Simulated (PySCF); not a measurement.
## Run report: BHO₂, geometry relaxation

System: BHO₂.
Method: wB97X/def2-TZVP, RKS (PySCF 2.14.0).

The geometry comes from this level: PBE0-D4/def2-TZVP symmetrised. Figures and captions count atoms from 1; the log counts them from 0 in places.

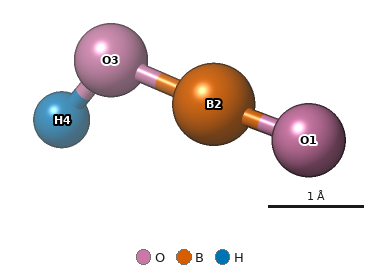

Fig. 1: The input geometry (ball-and-stick view, seen at a tilt; atoms are numbered from 1 in the order of the input). Bond lengths as drawn: B–O 1.21 to 1.32 Å and H–O 0.96 Å.

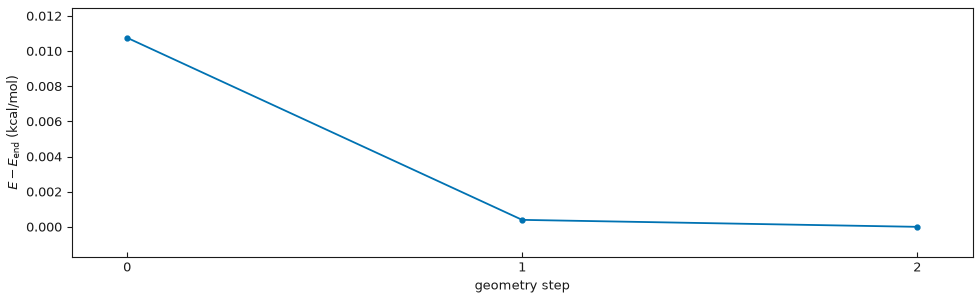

Fig. 2: Progress of the relaxation, step by step (steps are counted from 0). The atoms keep their places after the best rigid fit (all moves are under 0.005 Å). After 2 geometry steps the energy has fallen by 0.01 kcal/mol. The largest force component goes from 0.16 to 0.009 eV/Å.

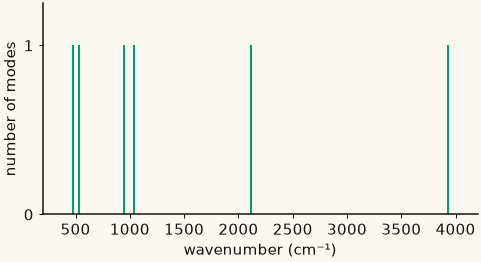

Fig. 3: Harmonic vibrational wavenumbers from the force constants; neighbouring modes closer than 16 cm⁻¹ are counted in one stick. 6 modes from 472 to 3928 cm⁻¹, none imaginary.

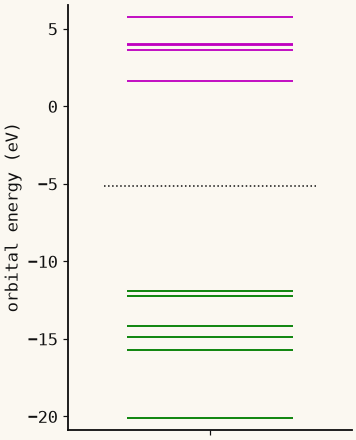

Fig. 4: Orbital energies near the frontier; the dotted line parts filled from empty levels, and levels within 0.02 eV of each other stand side by side. Highest filled −11.89 eV, lowest empty 1.62 eV, 13.51 eV apart.

The input and output of the run follow.

The input (calc.py)
```python
from pyscf import gto, dft, symm
from pyscf.hessian import thermo
from pyscf.geomopt.geometric_solver import kernel as optimise

mol = gto.Mole()
mol.atom = '''
O     -1.207633     0.418186     0.189123
B     -0.076433     0.026686     0.009223
O      1.164167    -0.407314    -0.130777
H      1.509767    -0.458814    -1.025077
'''
mol.spin = 0
mol.charge = 0
mol.basis = 'def2-tzvp'
mol.verbose = 3
mol.max_memory = 1860
mol.build()

myscf = dft.RKS(mol, xc='wb97x')
myscf.grids.level = 4
myscf.conv_tol = 1e-10
converged, mol_eq = optimise(myscf, maxsteps=80)
print('converged:', converged)
print(mol_eq.tostring())

myscf.reset(mol_eq)
mol = mol_eq
myscf.kernel()
e_tot = myscf.e_tot
print(f'total energy: {e_tot:.8f} hartree')
hess = myscf.Hessian().kernel()
modes = thermo.harmonic_analysis(mol, hess)
thermo.dump_normal_mode(mol, modes)
symm.geom.TOLERANCE = 1e-3  # for the symmetry number
th = thermo.thermo(myscf, modes['freq_au'], 298.15, 101325)
thermo.dump_thermo(mol, th)
```

Command:
```bash
OMP_NUM_THREADS=1 python calc.py
```

The program's output
```
#|     Arguments passed to driver run_optimizer():      |#
customengine              <pyscf.geomopt.geometric_solver.PySCFEngine object>
maxiter                   80
----------------------------------------------------------
Custom engine selected.
Bonds will be generated from interatomic distances less than 1.20 times sum of covalent radii
12 internal coordinates being used (instead of 12 Cartesians)
Internal coordinate system (atoms numbered from 1):
Distance 1-2
Distance 2-3
Distance 3-4
Angle 2-3-4
LinearAngleX 1-2-3
LinearAngleY 1-2-3
Translation-X 1-4
Translation-Y 1-4
Translation-Z 1-4
Rotation-A 1-4
Rotation-B 1-4
Rotation-C 1-4
<class 'geometric.internal.Distance'> : 3
<class 'geometric.internal.Angle'> : 1
<class 'geometric.internal.LinearAngle'> : 2
<class 'geometric.internal.TranslationX'> : 1
<class 'geometric.internal.TranslationY'> : 1
<class 'geometric.internal.TranslationZ'> : 1
<class 'geometric.internal.RotationA'> : 1
<class 'geometric.internal.RotationB'> : 1
<class 'geometric.internal.RotationC'> : 1
> ===== Optimization Info: ====
> Job type: Energy minimization
> Maximum number of optimization cycles: 80
> Initial / maximum trust radius (Angstrom): 0.100 / 0.300
> Convergence Criteria:
> Will converge when all 5 criteria are reached:
>  |Delta-E| < 1.00e-06
>  RMS-Grad  < 3.00e-04
>  Max-Grad  < 4.50e-04
>  RMS-Disp  < 1.20e-03
>  Max-Disp  < 1.80e-03
> === End Optimization Info ===

Geometry optimization cycle 1
Cartesian coordinates (Angstrom)
 Atom        New coordinates             dX        dY        dZ
   O  -1.207633   0.418186   0.189123    0.000000  0.000000  0.000000
   B  -0.076433   0.026686   0.009223    0.000000  0.000000  0.000000
   O   1.164167  -0.407314  -0.130777    0.000000  0.000000  0.000000
   H   1.509767  -0.458814  -1.025077    0.000000  0.000000  0.000000

WARN: Mole.unit (angstrom) is changed to Bohr

converged SCF energy = -176.012734416021
--------------- RKS_Scanner gradients ---------------
         x                y                z
0 O     0.0000121971    -0.0000625605     0.0003574147
1 B     0.0029372588    -0.0010070985    -0.0013063880
2 O    -0.0030282779     0.0008823226     0.0024571230
3 H    -0.0000305044     0.0001332304    -0.0013990197
----------------------------------------------
cycle 1: E = -176.012734416  dE = -176.013  norm(grad) = 0.0054261
Step    0 : Gradient = 2.713e-03/3.998e-03 (rms/max) Energy = -176.0127344160
Hessian Eigenvalues: 5.00000e-02 5.00000e-02 5.00000e-02 ... 5.54438e-01 6.14955e-01 9.97311e-01

Geometry optimization cycle 2
Cartesian coordinates (Angstrom)
 Atom        New coordinates             dX        dY        dZ
   O  -1.208226   0.420378   0.188081   -0.000593  0.002192 -0.001042
   B  -0.077102   0.028198   0.009178   -0.000669  0.001512 -0.000045
   O   1.165658  -0.407198  -0.133828    0.001491  0.000116 -0.003051
   H   1.514167  -0.460344  -1.025559    0.004400 -0.001530 -0.000482
converged SCF energy = -176.012750927535
--------------- RKS_Scanner gradients ---------------
         x                y                z
0 O    -0.0002071315     0.0000228778     0.0001869590
1 B     0.0002998714    -0.0001265247    -0.0002991544
2 O    -0.0001600544     0.0000096097     0.0004439990
3 H    -0.0000309889     0.0000369914    -0.0002245424
----------------------------------------------
cycle 2: E = -176.012750928  dE = -1.65115e-05  norm(grad) = 0.000741214
Step    1 : Displace = 2.597e-03/3.360e-03 (rms/max) Trust = 1.000e-01 (=) Grad = 3.706e-04/4.721e-04 (rms/max) E (change) = -176.0127509275 (-1.651e-05) Quality = 1.126
Hessian Eigenvalues: 4.73559e-02 5.00000e-02 5.00000e-02 ... 5.41992e-01 6.30871e-01 1.00097e+00

Geometry optimization cycle 3
Cartesian coordinates (Angstrom)
 Atom        New coordinates             dX        dY        dZ
   O  -1.207018   0.422371   0.185687    0.001208  0.001993 -0.002394
   B  -0.076104   0.029378   0.008116    0.000999  0.001179 -0.001062
   O   1.166591  -0.406927  -0.135154    0.000933  0.000271 -0.001326
   H   1.515993  -0.460920  -1.026180    0.001826 -0.000576 -0.000621
converged SCF energy = -176.01275155931
--------------- RKS_Scanner gradients ---------------
         x                y                z
0 O    -0.0000294402    -0.0000365040     0.0000821349
1 B    -0.0001758155     0.0000311437    -0.0000218615
2 O     0.0001521383    -0.0000715697     0.0000129172
3 H    -0.0000398765     0.0000188856     0.0000348453
----------------------------------------------
cycle 3: E = -176.012751559  dE = -6.31775e-07  norm(grad) = 0.000270001
Step    2 : Displace = 4.679e-04/5.924e-04 (rms/max) Trust = 1.414e-01 (+) Grad = 1.350e-04/1.799e-04 (rms/max) E (change) = -176.0127515593 (-6.318e-07) Quality = 0.779
Hessian Eigenvalues: 4.73559e-02 5.00000e-02 5.00000e-02 ... 5.41992e-01 6.30871e-01 1.00097e+00
Converged! =D

converged: True
O          -1.20701813        0.42237128        0.18568693
B          -0.07610394        0.02937778        0.00811565
O           1.16659107       -0.40692693       -0.13515396
H           1.51599265       -0.46091980       -1.02617956
converged SCF energy = -176.012751559309
total energy: -176.01275156 hartree
Mode                                 0                   1                   2
Irrep
Freq [cm^-1]                      472.2483            528.4862            942.8059
Reduced mass [au]                   3.8905             10.9287              1.4329
Force const [Dyne/A]                0.5112              1.7984              0.7504
Char temp [K]                     679.4602            760.3740           1356.4878
Normal mode                   x     y     z       x     y     z       x     y     z
       0   O                 0.01 -0.01  0.09   -0.03 -0.09 -0.01   -0.01  0.00  0.02
       1   B                -0.03  0.03 -0.24    0.09  0.25  0.02   -0.02  0.02 -0.11
       2   O                -0.01 -0.00  0.05   -0.03 -0.07 -0.01    0.07 -0.03  0.07
       3   H                 0.35 -0.14  0.21   -0.03 -0.08 -0.01   -0.71  0.28 -0.29
Mode                                 3                   4                   5
Irrep
Freq [cm^-1]                     1039.6145           2116.9293           3927.8042
Reduced mass [au]                   7.5435             11.2798              1.0668
Force const [Dyne/A]                4.8036             29.7827              9.6965
Char temp [K]                    1495.7738           3045.7899           5651.2357
Normal mode                   x     y     z       x     y     z       x     y     z
       0   O                -0.15  0.05  0.02   -0.11  0.04  0.02    0.00 -0.00 -0.00
       1   B                -0.05  0.02  0.02    0.24 -0.08 -0.04    0.00 -0.00  0.00
       2   O                 0.16 -0.06 -0.04   -0.05  0.02  0.01   -0.03  0.00  0.05
       3   H                 0.26 -0.09 -0.00   -0.07  0.02  0.00    0.38 -0.06 -0.89
temperature 298.1500 [K]
pressure 101325.00 [Pa]
Rotational constants [GHz] 770.66979 9.28355 9.17305
Symmetry number 1
Zero-point energy (ZPE) 0.02057 [Eh]   53998.764 [J/mol]
                           tot       elec      trans        rot        vib
Entropy [J/mol/K]       242.300      0.000    155.889     80.051      6.360
Cv [J/mol/K]             38.693      0.000     12.472     12.472     13.749
Cp [J/mol/K]             47.007      0.000     20.786     12.472     13.749
Internal energy [J/mol]                      3718.434   3718.434  55382.853
Internal energy [Eh]   -175.98882  -176.01275
Enthalpy [J/mol]                             6197.391   3718.434  55382.853
Enthalpy [Eh]          -175.98788
Gibbs free energy [J/mol]                  -40280.854 -20148.809  53486.592
Gibbs free energy [Eh] -176.01540
```

Trajectory as extended XYZ (Å, eV, eV/Å), 3 frames, from step=0 to step=2
```
4
Properties=species:S:1:pos:R:3:forces:R:3 step=0 energy=-4789.55050
O    -1.2076    0.4182    0.1891   -0.0006   0.0032  -0.0184
B    -0.0764    0.0267    0.0092   -0.1510   0.0518   0.0672
O     1.1642   -0.4073   -0.1308    0.1557  -0.0454  -0.1263
H     1.5098   -0.4588   -1.0251    0.0016  -0.0069   0.0719
4
Properties=species:S:1:pos:R:3:forces:R:3 step=1 energy=-4789.55095
O    -1.2082    0.4204    0.1881    0.0107  -0.0012  -0.0096
B    -0.0771    0.0282    0.0092   -0.0154   0.0065   0.0154
O     1.1657   -0.4072   -0.1338    0.0082  -0.0005  -0.0228
H     1.5142   -0.4603   -1.0256    0.0016  -0.0019   0.0115
4
Properties=species:S:1:pos:R:3:forces:R:3 step=2 energy=-4789.55097
O    -1.2070    0.4224    0.1857    0.0015   0.0019  -0.0042
B    -0.0761    0.0294    0.0081    0.0090  -0.0016   0.0011
O     1.1666   -0.4069   -0.1352   -0.0078   0.0037  -0.0007
H     1.5160   -0.4609   -1.0262    0.0021  -0.0010  -0.0018
```

Summary

- outcome: converged
- total energy: −176.012752 hartree
- basis functions: 99
- HOMO: −11.89 eV
- LUMO: 1.62 eV
- zero-point energy: 0.020567 hartree
- dipole moment: 3.93 D
- wavenumbers, lowest and highest: 472 and 3928 cm⁻¹
- hardware: 1 thread of Arm Neoverse V1, 24 GiB of memory available, shared host
- wall time: 4.2 min
- peak memory: 1.4 GiB
